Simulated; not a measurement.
# Ta2Sb: a trial structure relaxed

Where does Ta2Sb go from the start given, anatase type (I4_1/amd, No. 141)?

Method: DFT PBE, scalar-relativistic, plane waves, PAW.

## Step 1: Starting point

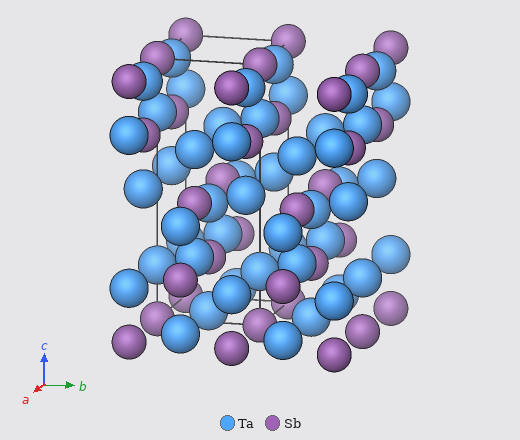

The starting structure, seen slightly off an axis (tantalum blue, antimony purple). 2×2×1 cells are drawn. Atoms on the faces are drawn again on the opposite ones. The cell drawn here is the conventional one.

As a file:

```cif
data_structure
_symmetry_space_group_name_H-M 'I4_1/amd:1'
_symmetry_Int_Tables_number 141
_cell_length_a 4.6691
_cell_length_b 4.6691
_cell_length_c 11.7363
_cell_angle_alpha 90.000
_cell_angle_beta 90.000
_cell_angle_gamma 90.000
_cell_volume 255.86
loop_
_atom_site_label
_atom_site_type_symbol
_atom_site_symmetry_multiplicity
_atom_site_Wyckoff_symbol
_atom_site_fract_x
_atom_site_fract_y
_atom_site_fract_z
_atom_site_occupancy
Ta1 Ta 8 e 0.00000 0.00000 0.20660 1
Sb1 Sb 4 a 0.00000 0.00000 0.00000 1
```

## Step 2: Quick check of gap, pressure and forces

File input.yaml:

```yaml
crystal:
  lattice:
    - [-2.334554675, 2.334554675, 5.8681514341]
    - [2.334554675, -2.334554675, 5.8681514341]
    - [2.334554675, 2.334554675, -5.8681514341]
  atoms:
    - { symbol: Ta, position: [0.2066, 0.2066, 0.0] }
    - { symbol: Ta, position: [0.9566, 0.4566, 0.5] }
    - { symbol: Ta, position: [0.5434, 0.0434, 0.5] }
    - { symbol: Ta, position: [0.7934, 0.7934, 0.0] }
    - { symbol: Sb, position: [0.0, 0.0, 0.0] }
    - { symbol: Sb, position: [0.75, 0.25, 0.5] }
basis:
  ecutwfc: 420
kpoints:
  mp_grid: { grid: [6, 6, 6] }
hamiltonian:
  xc: pbe
scf:
  occupations: { method: gaussian, width: 0.1 }
  lower_state_search: "off"
output:
  forces: true
  stress: true
  eigenvalues: true
```

The log of the run, cut to the lines that bear on the results:

```text
[...]
SCF converged after 7 iterations
Free energy (F): -52681.266183 eV
[...]
E sigma→0 (E₀):  -52681.254572 eV
Entropy (-TS):   -0.023222 eV (-3.870 meV/atom)
Fermi energy:    15.504646 eV
[...]
--- Forces (eV/Å), atoms counted from 1 ---
  atom   1  Ta     0.00000000    -0.00000000     2.38611293
  atom   2  Ta     0.00000000     0.00000000     2.38611293
  atom   3  Ta    -0.00000000     0.00000000    -2.38611293
  atom   4  Ta     0.00000000     0.00000000    -2.38611293
  atom   5  Sb     0.00000000    -0.00000000     0.00000000
  atom   6  Sb     0.00000000     0.00000000     0.00000000
[...]
--- Stress (GPa, compression-positive) ---
       53.741602       0.000000       0.000000
        0.000000      53.741602      -0.000000
       -0.000000       0.000000      50.361700
  P = ⅓ Tr σ = 52.6150 GPa (526.150 kbar)
--- Band table (eV; the first three rows and the last of 30) ---
[...]
```

Wall time 8.8 s (1 thread of an Arm CPU, shared host); peak memory 0.44 GiB.

The probe gives pressure 52.6 GPa, largest force 2.39 eV/Å, gap on this mesh none (metal). Stress or forces are large, so a loose relaxation on a coarse mesh comes first.

(Part 1 of 3 ends here.)
